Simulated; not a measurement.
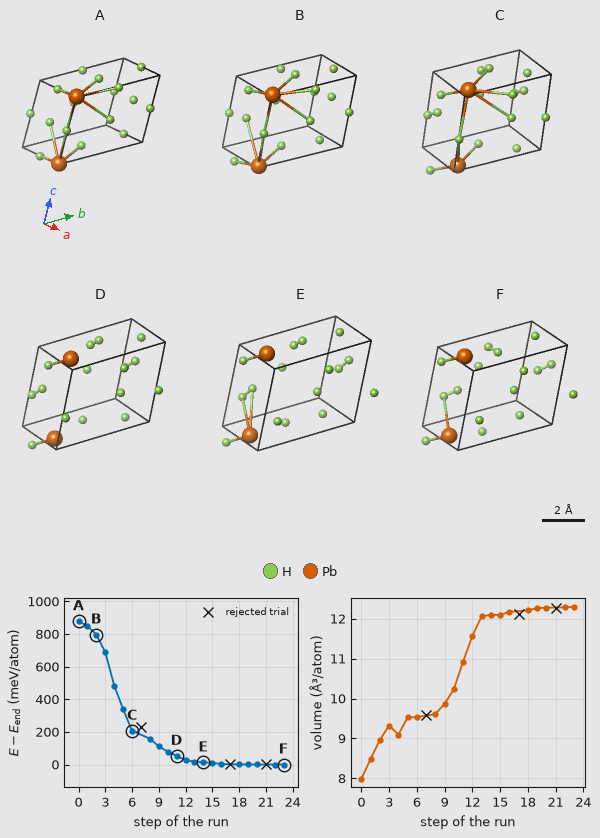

Frames of a relaxation of solid H6Pb (a generated structure, set up in P1) (coarse preliminary run), marked on the history of the run. Style: ball-and-stick. Shown: the cell of the calculation, reduced to other axes, slightly off an axis. Lengths and directions refer to the drawn axes.

Method: DFT PBE, scalar-relativistic, plane waves, PAW. Settings: plane-wave cutoff 420 eV; k-point mesh 6 × 6 × 6; occupations gaussian; smearing width 0.1 eV; no spin polarisation; cell and atoms relaxed; force threshold 0.015 eV/Å; at most 120 steps.

**Describe the path.**

The run was cut off at its time limit before the relaxation converged, so the last structure is only a point on the way. An H atom moves most relative to the cell: 1.49 Å roughly along +a. By element the largest moves are H 1.49 Å, Pb 0.80 Å. The drawn cell changes as follows: a 4.253 → 4.626 Å (+8.8 %), b 4.266 → 4.753 Å (+11.4 %), c 4.280 → 4.808 Å (+12.3 %), α 60.9° → 65.4°, β 61.0° → 68.2°, γ 60.5° → 67.8°; the volume changes by +53.9 %. Near-neighbour distances that change, for instance: H–H 2.172 → 0.765 Å, H–H 2.106 → 0.769 Å, H–Pb 3.704 → 2.420 Å, H–Pb 2.026 → 3.218 Å. New near contacts form: H–H (2.11 → 0.77 Å), H–H (2.17 → 0.76 Å). Near contacts open: H–Pb (2.03 → 3.22 Å), H–Pb (2.14 → 3.06 Å), H–Pb (2.14 → 3.15 Å), H–Pb (2.14 → 3.18 Å). Bond angles that change, for instance: H–Pb–H 89.9° → 87.5°. The space group stays P1 (No. 1). Over 20 accepted moves (23 points after the start) the energy falls by 879 meV per atom. The largest force component goes from 0.22 to 0.13 eV/Å. The pressure goes from 2.99 to −0.09 GPa. The line search rejected the trial steps at points 7, 17, 21 of the run, counted from 0. The run took 5.2 min on 1 thread of Intel(R) Xeon(R) Platinum 8259CL CPU @ 2.50GHz (Skylake/Cascade Lake), on a shared host, peak memory 0.48 GiB. From step 0 to 2: an H atom moves most (0.32 Å), volume +12.2 %, energy −81.7 meV per atom. From step 2 to 6: H atoms move most (0.56 Å), volume +6.4 %, energy −590 meV per atom. From step 6 to 11: an H atom moves most (0.39 Å), volume +14.6 %, energy −154 meV per atom. From step 11 to 14: an H atom moves most (0.53 Å), volume +10.7 %, energy −40.4 meV per atom. From step 14 to 23: an H atom moves most (0.41 Å), volume +1.6 %, energy −12.6 meV per atom.

```csv
step,"E − E(0), meV/atom","largest force component, eV/Å","pressure, GPa","volume, Å³/atom",note
0,0.00,0.2188,2.99,7.988,
1,-29.02,0.3655,-0.86,8.489,
2,-81.69,0.6141,-2.94,8.964,
3,-190.61,1.4525,-3.55,9.323,
4,-393.98,2.1715,-1.33,9.096,
5,-539.40,1.8913,1.60,9.529,
6,-671.71,1.5972,3.34,9.534,
7,-648.13,5.9163,7.92,9.579,rejected
8,-720.01,1.3993,1.60,9.612,
9,-767.50,0.7006,2.22,9.868,
10,-799.22,0.7651,4.06,10.233,
11,-825.67,0.4772,2.33,10.926,
12,-850.57,0.2968,0.27,11.567,
13,-861.02,0.1799,0.06,12.058,
14,-866.04,0.3707,0.45,12.098,
15,-867.31,0.5733,-0.51,12.094,
16,-875.72,0.1366,-0.04,12.172,
17,-875.55,0.1905,0.43,12.117,rejected
18,-877.91,0.0817,0.16,12.213,
19,-877.97,0.2228,-0.08,12.264,
20,-878.30,0.0407,0.03,12.277,
21,-878.13,0.1845,0.15,12.280,rejected
22,-878.50,0.0200,0.02,12.285,
23,-878.59,0.1257,-0.09,12.296,
```
